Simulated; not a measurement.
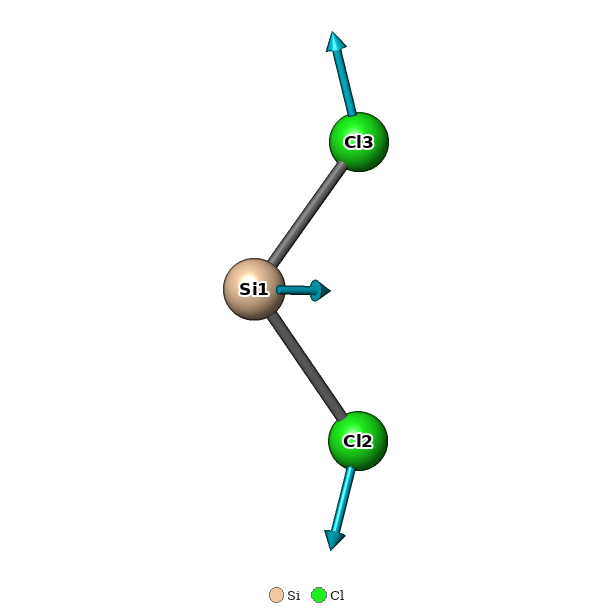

The arrows show one normal mode. Harmonic vibrations computed with RKS PBE0-D4/def2-TZVP at a stationary point of the same level.

Question: What kind of motion is it?

Answer: Mostly Cl–Si–Cl bending.

Question: Estimate its harmonic wavenumber.

Answer: 198 cm⁻¹; it is mode 1 of 3 counted from the lowest.

The PBE0-D4/def2-TZVP vibrational analysis behind this (3 atoms in its input) took 6 s of wall time on 4 threads of Arm Neoverse V2. The host was shared with other jobs. The program was a development build.
